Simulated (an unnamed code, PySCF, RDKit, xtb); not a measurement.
# Solving C4H11P, step by step, part 2 of 3

Only the formula C4H11P is given. Aim: find the structure of lowest free energy at 298.15 K, then its properties.

xtb, the unnamed code and PySCF; isolated molecules. Earlier steps stand in the parts before.

## 7. Vibrations and thermal terms

The lowest few in one piece go on as finalists (c726a, c726d drop out). Harmonic vibrations at r2SCAN-D4/def2-SVP test each finalist and give the zero-point energy and the thermal terms. The first, c674a:

The input, input.yaml:

```yaml
crystal:
  periodic: [false, false, false]
  atoms:
    - symbol: C
      position_ang: [-0.854522, -1.052154, -0.696207]
    - symbol: C
      position_ang: [-0.890479, 0.403863, -0.240568]
    - symbol: C
      position_ang: [-0.339971, 2.499961, 1.564034]
    - symbol: C
      position_ang: [1.545099, 0.431817, 1.225370]
    - symbol: P
      position_ang: [-0.277127, 0.647216, 1.505730]
    - symbol: H
      position_ang: [-1.432922, -1.697880, -0.015957]
    - symbol: H
      position_ang: [-1.277310, -1.164073, -1.707557]
    - symbol: H
      position_ang: [0.175397, -1.443360, -0.728411]
    - symbol: H
      position_ang: [-1.929427, 0.779836, -0.258859]
    - symbol: H
      position_ang: [-0.309833, 1.047096, -0.929408]
    - symbol: H
      position_ang: [0.136855, 2.857615, 2.490195]
    - symbol: H
      position_ang: [-1.389567, 2.833584, 1.581463]
    - symbol: H
      position_ang: [0.166512, 2.967048, 0.701385]
    - symbol: H
      position_ang: [1.913952, 1.030365, 0.373786]
    - symbol: H
      position_ang: [2.091735, 0.733560, 2.132912]
    - symbol: H
      position_ang: [1.777148, -0.628833, 1.042257]
basis:
  gaussian:
    orbitals: def2-SVP
hamiltonian:
  xc: {name: r2SCAN}
  dispersion: d4
scf:
  lower_state_search: off
phonons: {}
```

The run is started by

```console
dft run input.yaml --threads 2 --pin off --max-ram 4350MiB --events-out events.jsonl --progress --plain --runs-dir runs
```

The program printed (excerpt; [...] marks lines left out):

```text
Warning: RAYON_NUM_THREADS=2 ignored (pool sized by the plan → 2); use --threads N
Functional definition: r2SCAN
  name "r2SCAN"
[...]
1477 factors; their error is unknown
[...]
mean field -13607.07374236 eV, -500.0507368257 hartree, gradient 8.1e-6 eV, S^2 0.000000; 0 other end points of the search recorded, 0 dependent functions left out
[...]
reference -13607.07375342 eV, -500.0507372323 hartree; 25, 25 occupied and 104, 104 virtual orbitals, 1477 factors
[...]
Atom 13 at     1.913952     1.030365     0.373786 Å, force    -0.000082     0.000244    -0.000491 eV/Å
Atom 14 at     2.091735     0.733560     2.132912 Å, force    -0.000201     0.000329    -0.000015 eV/Å
Atom 15 at     1.777148    -0.628833     1.042257 Å, force    -0.000115     0.000213     0.000129 eV/Å
Dipole moment:     0.105831     0.131268    -0.198464 e Å
[...]
Checks for a lower state left out: stability, starts, cluster_reference, orbital_swaps, neighbouring_geometries, increment
```

Run time: 9.9 min. Hardware: 2 threads of AMD EPYC (Zen 3), shared host.

## 8. Thermal terms of the finalists

At 298.15 K and 1 atm, ideal gas, rigid rotor and harmonic oscillator:

| label | SMILES | spin | point group | lowest mode (cm⁻¹) | zero-point (kcal/mol) | G − E (kcal/mol) |
| --- | --- | --- | --- | --- | --- | --- |
| c674a | CCP(C)C | singlet | C1 | 84 | 88.1 | 67.9 |
| c674b | CCP(C)C | singlet | Cs | 54 | 88.1 | 68.2 |
| c190a | C[P@H]C(C)C | singlet | C1 | 77 | 87.8 | 67.8 |
| c190b | C[P@H]C(C)C | singlet | C1 | 62 | 87.8 | 67.7 |

Chiral structures get −RT ln 2 for their mirror image.

## 9. Last filter: a higher level

Each finalist gets a single point at CCSD(T)/def2-SVP + MP2/def2-TZVPP - MP2/def2-SVP.

c674a, CCSD(T)/def2-SVP:

The input, input.yaml:

```yaml
basis:
  gaussian:
    orbitals: def2-SVP
crystal:
  periodic: [false, false, false]
  atoms:
    - {symbol: C, position_ang: [-0.854522, -1.052154, -0.696207]}
    - {symbol: C, position_ang: [-0.890479, 0.403863, -0.240568]}
    - {symbol: C, position_ang: [-0.339971, 2.499961, 1.564034]}
    - {symbol: C, position_ang: [1.545099, 0.431817, 1.225370]}
    - {symbol: P, position_ang: [-0.277127, 0.647216, 1.505730]}
    - {symbol: H, position_ang: [-1.432922, -1.697880, -0.015957]}
    - {symbol: H, position_ang: [-1.277310, -1.164073, -1.707557]}
    - {symbol: H, position_ang: [0.175397, -1.443360, -0.728411]}
    - {symbol: H, position_ang: [-1.929427, 0.779836, -0.258859]}
    - {symbol: H, position_ang: [-0.309833, 1.047096, -0.929408]}
    - {symbol: H, position_ang: [0.136855, 2.857615, 2.490195]}
    - {symbol: H, position_ang: [-1.389567, 2.833584, 1.581463]}
    - {symbol: H, position_ang: [0.166512, 2.967048, 0.701385]}
    - {symbol: H, position_ang: [1.913952, 1.030365, 0.373786]}
    - {symbol: H, position_ang: [2.091735, 0.733560, 2.132912]}
    - {symbol: H, position_ang: [1.777148, -0.628833, 1.042257]}
correlation:
  method: ccsd_t
  frozen_orbitals: {H: 0, P: 5, C: 1}
```

The run is started by

```console
dft run input.yaml --threads 2 --pin off --max-ram 4350MiB --events-out events.jsonl --progress --plain --runs-dir runs
```

The program printed (excerpt; [...] marks lines left out):

```text
Warning: RAYON_NUM_THREADS=2 ignored (pool sized by the plan → 2); use --threads N
Functional definition: HF
  name "HF"
[...]
1321 factors; integrals over basis functions are off by at most 1.2e-3 eV
[...]
mean field -13562.06842728 eV, -498.3968220024 hartree, gradient 1.1e-6 eV, S^2 0.000000; 0 other end points of the search recorded, 0 dependent functions left out
9 core orbitals not correlated: weight in the atoms' cores, before any rotation towards them, 1.000 or more for the frozen orbitals, at most 0.000 for the correlated occupied ones
reference -13562.06842728 eV, -498.3968220024 hartree; 16, 16 occupied and 104, 104 virtual orbitals, 1321 factors
second order -19.25037094 eV of doubles, -0.00000000 eV of singles
cycle   1  -20.64102897 eV  change    -1.4e0 eV  update   9.2e-2
[...]
cycle   8  -21.29390221 eV  change    1.5e-5 eV  update   2.5e-5
perturbative correction -0.64966377 eV, -0.0238747031 hartree
Total energy: -13584.01199326 eV, -499.2032331782 hartree
```

Wall time 58 s (2 threads of AMD EPYC (Zen 3), shared host); peak memory 0.84 GiB.

## 10. c674a at MP2/def2-TZVPP

Edit input.yaml of step 9 so:

```diff
@@ -1,4 +1 @@
-basis:
-  gaussian:
-    orbitals: def2-SVP
 crystal:
@@ -22,4 +19,7 @@
     - {symbol: H, position_ang: [1.777148, -0.628833, 1.042257]}
+basis:
+  gaussian:
+    orbitals: def2-TZVPP
 correlation:
-  method: ccsd_t
+  method: mp2
   frozen_orbitals: {H: 0, P: 5, C: 1}
```

The run is started by

```console
dft run input.yaml --threads 2 --pin off --max-ram 4350MiB --events-out events.jsonl --progress --plain --runs-dir runs
```

The program printed (excerpt; [...] marks lines left out):

```text
Warning: RAYON_NUM_THREADS=2 ignored (pool sized by the plan → 2); use --threads N
Functional definition: HF
  name "HF"
[...]
1832 factors; integrals over basis functions are off by at most 1.1e-3 eV
[...]
mean field -13570.05629116 eV, -498.6903705854 hartree, gradient 2.7e-6 eV, S^2 0.000000; 0 other end points of the search recorded, 0 dependent functions left out
9 core orbitals not correlated: weight in the atoms' cores, before any rotation towards them, 1.000 or more for the frozen orbitals, at most 0.000 for the correlated occupied ones
reference -13570.05629116 eV, -498.6903705854 hartree; 16, 16 occupied and 295, 295 virtual orbitals, 1832 factors
second order -23.73921281 eV of doubles, -0.00000000 eV of singles
Total energy: -13593.79550396 eV, -499.5627705650 hartree
```

Wall time 47 s (2 threads of AMD EPYC (Zen 3), shared host); peak memory 0.99 GiB.

## 11. c674b at CCSD(T)/def2-SVP

The input, input.yaml:

```yaml
crystal:
  periodic: [false, false, false]
  atoms:
    - {symbol: C, position_ang: [0.061398, -1.570013, -0.238968]}
    - {symbol: C, position_ang: [1.437943, -0.979396, 0.048796]}
    - {symbol: C, position_ang: [0.511978, 1.680620, -0.531480]}
    - {symbol: C, position_ang: [0.369432, 0.707454, 2.118456]}
    - {symbol: P, position_ang: [1.562540, 0.769971, 0.698101]}
    - {symbol: H, position_ang: [0.149917, -2.602433, -0.615446]}
    - {symbol: H, position_ang: [-0.567835, -1.607370, 0.664412]}
    - {symbol: H, position_ang: [-0.483466, -0.992327, -1.002415]}
    - {symbol: H, position_ang: [1.979169, -1.603571, 0.783026]}
    - {symbol: H, position_ang: [2.063689, -0.998701, -0.862083]}
    - {symbol: H, position_ang: [0.445649, 2.737745, -0.229093]}
    - {symbol: H, position_ang: [0.993279, 1.651165, -1.522182]}
    - {symbol: H, position_ang: [-0.511790, 1.280232, -0.620033]}
    - {symbol: H, position_ang: [-0.643864, 0.381470, 1.829989]}
    - {symbol: H, position_ang: [0.755013, 0.027816, 2.895267]}
    - {symbol: H, position_ang: [0.296225, 1.711197, 2.566210]}
basis:
  gaussian:
    orbitals: def2-SVP
correlation:
  method: ccsd_t
  frozen_orbitals: {H: 0, P: 5, C: 1}
```

The run is started by

```console
dft run input.yaml --threads 2 --pin off --max-ram 4350MiB --events-out events.jsonl --progress --plain --runs-dir runs
```

The program printed (excerpt; [...] marks lines left out):

```text
Warning: RAYON_NUM_THREADS=2 ignored (pool sized by the plan → 2); use --threads N
Functional definition: HF
  name "HF"
[...]
1322 factors; integrals over basis functions are off by at most 1.2e-3 eV
[...]
mean field -13562.01422978 eV, -498.3948302808 hartree, gradient 1.2e-6 eV, S^2 0.000000; 0 other end points of the search recorded, 0 dependent functions left out
9 core orbitals not correlated: weight in the atoms' cores, before any rotation towards them, 1.000 or more for the frozen orbitals, at most 0.000 for the correlated occupied ones
reference -13562.01422978 eV, -498.3948302808 hartree; 16, 16 occupied and 104, 104 virtual orbitals, 1322 factors
second order -19.26941722 eV of doubles, -0.00000000 eV of singles
cycle   1  -20.65676547 eV  change    -1.4e0 eV  update   9.2e-2
[...]
cycle   8  -21.30869483 eV  change    1.4e-5 eV  update   2.5e-5
perturbative correction -0.65237136 eV, -0.0239742052 hartree
Total energy: -13583.97529597 eV, -499.2018845776 hartree
```

Wall time 67 s (2 threads of AMD EPYC (Zen 3), shared host); peak memory 0.84 GiB.

## 12. Putting it together

Energies in kcal/mol from c674a; G adds the thermal terms to the CCSD(T)/def2-SVP + MP2/def2-TZVPP - MP2/def2-SVP energy. The columns left of the relaxed level are at the tight-binding geometries.

| label | SMILES | spin | GFN2-xTB | HF/STO-3G | r2SCAN-D4/def2-SVP | r2SCAN-D4/def2-SVP, relaxed | HF/def2-SVP | MP2/def2-SVP | CCSD(T)/def2-SVP + MP2/def2-TZVPP - MP2/def2-SVP | G | share at equilibrium | T1 |
| --- | --- | --- | --- | --- | --- | --- | --- | --- | --- | --- | --- | --- |
| c674a | CCP(C)C | singlet | 0.0 | 0.0 | 0.0 | 0.0 | 0.0 | 0.0 | 0.0 | 0.0 | 88.3 % | 0.008 |
| c674b | CCP(C)C | singlet | 1.1 | 1.6 | 0.6 | 0.6 | 1.2 | 0.8 | 0.9 | 1.2 | 11.6 % | 0.008 |
| c190a | C[P@H]C(C)C | singlet | 0.4 | 7.7 | 4.1 | 3.9 | 3.3 | 2.3 | 4.7 | 4.5 | < 0.1 % | 0.008 |
| c190b | C[P@H]C(C)C | singlet | 0.8 | 8.3 | 4.6 | 4.2 | 4.0 | 2.8 | 5.1 | 4.9 | < 0.1 % | 0.008 |

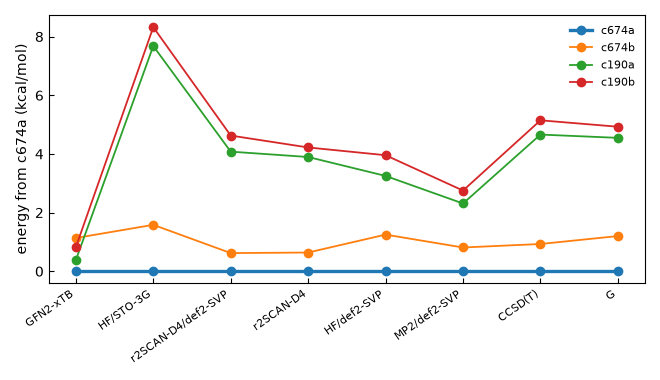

The finalists at each level, measured from c674a.

Lowest found: c674a, `CCP(C)C`, a singlet of point group C1. Bond lengths: C1–C2 1.526 Å, C2–P5 1.867 Å, C3–P5 1.855 Å, C4–P5 1.856 Å, C1–H6 1.102 Å, C1–H7 1.102 Å, C1–H8 1.102 Å, C2–H9 1.105 Å, C2–H10 1.107 Å, C3–H11 1.101 Å, C3–H12 1.101 Å, C3–H13 1.104 Å, C4–H14 1.104 Å, C4–H15 1.102 Å, C4–H16 1.101 Å. Some angles: C1–C2–P5 113.3°, C2–P5–C3 98.5°, C2–P5–C4 99.6°, C3–P5–C4 98.9°, C1–C2–H9 110.0°, C1–C2–H10 110.9°, P5–C2–H9 106.3°, P5–C2–H10 109.5°, C2–C1–H6 111.2°, C2–C1–H7 111.2°.

```xyz
16

C    -0.8545   -1.0522   -0.6962
C    -0.8905    0.4039   -0.2406
C    -0.3400    2.5000    1.5640
C     1.5451    0.4318    1.2254
P    -0.2771    0.6472    1.5057
H    -1.4329   -1.6979   -0.0160
H    -1.2773   -1.1641   -1.7076
H     0.1754   -1.4434   -0.7284
H    -1.9294    0.7798   -0.2589
H    -0.3098    1.0471   -0.9294
H     0.1369    2.8576    2.4902
H    -1.3896    2.8336    1.5815
H     0.1665    2.9670    0.7014
H     1.9140    1.0304    0.3738
H     2.0917    0.7336    2.1329
H     1.7771   -0.6288    1.0423
```

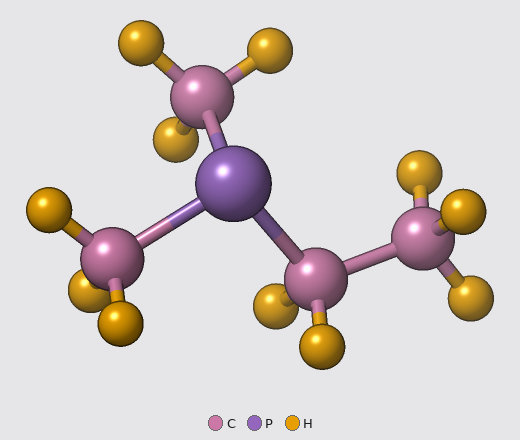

The lowest structure found, seen from a chosen angle (carbon pink, phosphorus purple, hydrogen amber).

## 13. Density, orbitals and dipole (PBE0/def2-SVPD)

The input, input.yaml:

```yaml
crystal:
  periodic: [false, false, false]
  atoms:
    - {symbol: C, position_ang: [-0.854522, -1.052154, -0.696207]}
    - {symbol: C, position_ang: [-0.890479, 0.403863, -0.240568]}
    - {symbol: C, position_ang: [-0.339971, 2.499961, 1.564034]}
    - {symbol: C, position_ang: [1.545099, 0.431817, 1.225370]}
    - {symbol: P, position_ang: [-0.277127, 0.647216, 1.505730]}
    - {symbol: H, position_ang: [-1.432922, -1.697880, -0.015957]}
    - {symbol: H, position_ang: [-1.277310, -1.164073, -1.707557]}
    - {symbol: H, position_ang: [0.175397, -1.443360, -0.728411]}
    - {symbol: H, position_ang: [-1.929427, 0.779836, -0.258859]}
    - {symbol: H, position_ang: [-0.309833, 1.047096, -0.929408]}
    - {symbol: H, position_ang: [0.136855, 2.857615, 2.490195]}
    - {symbol: H, position_ang: [-1.389567, 2.833584, 1.581463]}
    - {symbol: H, position_ang: [0.166512, 2.967048, 0.701385]}
    - {symbol: H, position_ang: [1.913952, 1.030365, 0.373786]}
    - {symbol: H, position_ang: [2.091735, 0.733560, 2.132912]}
    - {symbol: H, position_ang: [1.777148, -0.628833, 1.042257]}
basis:
  gaussian:
    orbitals: def2-SVPD
hamiltonian:
  xc: pbe0
output: {forces: true, orbitals: {seedname: orbitals}}
```

The run is started by

```console
dft run input.yaml --threads 2 --pin off --max-ram 4350MiB --events-out events.jsonl --progress --plain --runs-dir runs
```

The program printed (excerpt; [...] marks lines left out):

```text
Warning: RAYON_NUM_THREADS=2 ignored (pool sized by the plan → 2); use --threads N
Functional definition: PBE0
  name "PBE0"
[...]
1625 factors; their error is unknown
[...]
mean field -13602.10080437 eV, -499.8679847256 hartree, gradient 3.2e-5 eV, S^2 0.000000; 0 other end points of the search recorded, 0 dependent functions left out
[...]
reference -13602.10084266 eV, -499.8679861326 hartree; 25, 25 occupied and 167, 167 virtual orbitals, 1625 factors
[...]
Atom 11 at    -1.389567     2.833584     1.581463 Å, force     0.060594    -0.019292    -0.004163 eV/Å
Atom 12 at     0.166512     2.967048     0.701385 Å, force    -0.030077    -0.044127     0.057254 eV/Å
Atom 13 at     1.913952     1.030365     0.373786 Å, force    -0.037694    -0.037363     0.061266 eV/Å
Atom 14 at     2.091735     0.733560     2.132912 Å, force    -0.034988    -0.018036    -0.059930 eV/Å
Atom 15 at     1.777148    -0.628833     1.042257 Å, force    -0.017841     0.068725     0.008979 eV/Å
Dipole moment:     0.104189     0.136670    -0.208308 e Å
```

Wall time 20 s (2 threads of AMD EPYC (Zen 3), shared host); peak memory 0.54 GiB.

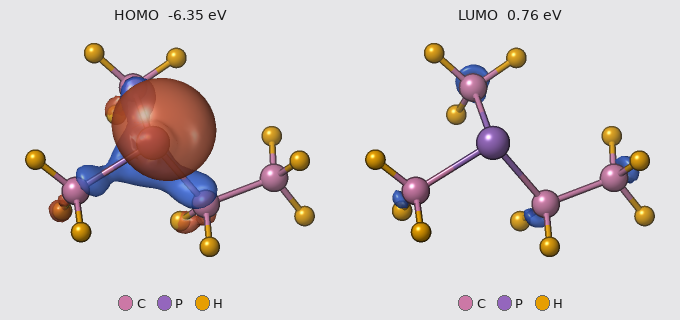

Frontier orbitals of this run, surfaces at ±0.2 Å^-3/2.

## 14. Frequencies after a tight-binding relaxation (GFN2-xTB)

The input, start.xyz:

```xyz
16
c674a
C     -0.854522    -1.052154    -0.696207
C     -0.890479     0.403863    -0.240568
C     -0.339971     2.499961     1.564034
C      1.545099     0.431817     1.225370
P     -0.277127     0.647216     1.505730
H     -1.432922    -1.697880    -0.015957
H     -1.277310    -1.164073    -1.707557
H      0.175397    -1.443360    -0.728411
H     -1.929427     0.779836    -0.258859
H     -0.309833     1.047096    -0.929408
H      0.136855     2.857615     2.490195
H     -1.389567     2.833584     1.581463
H      0.166512     2.967048     0.701385
H      1.913952     1.030365     0.373786
H      2.091735     0.733560     2.132912
H      1.777148    -0.628833     1.042257
```

The run is started by

```console
xtb start.xyz --gfn 2 --ohess tight
```

The program printed (excerpt; [...] marks lines left out):

```text
[...]
         ::                     SUMMARY                     ::
         :::::::::::::::::::::::::::::::::::::::::::::::::::::
         :: total energy             -16.682220833514 Eh    ::
         :: gradient norm              0.000101759484 Eh/a0 ::
         :: HOMO-LUMO gap              5.938732570615 eV    ::
         ::.................................................::
         :: SCC energy               -16.910487050009 Eh    ::
         :: -> isotropic ES            0.004767737163 Eh    ::
         :: -> anisotropic ES          0.004579154710 Eh    ::
         :: -> anisotropic XC          0.011707715807 Eh    ::
         :: -> dispersion             -0.009693891654 Eh    ::
         :: repulsion energy           0.228266216495 Eh    ::
         :: add. restraining           0.000000000000 Eh    ::
         :: total charge               0.000000000000 e     ::
         :::::::::::::::::::::::::::::::::::::::::::::::::::::
[...]
          | TOTAL ENERGY              -16.682220833514 Eh   |
          | TOTAL ENTHALPY            -16.534278590213 Eh   |
          | TOTAL FREE ENERGY         -16.575029352907 Eh   |
          | GRADIENT NORM               0.000101760512 Eh/α |
[...]
```

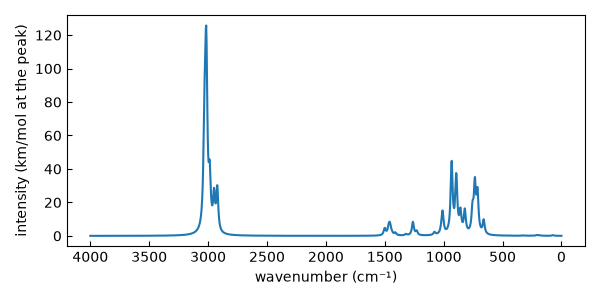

Harmonic infrared spectrum, unscaled, lines broadened by 10 cm⁻¹.

(Continued in part 3 of 3.)
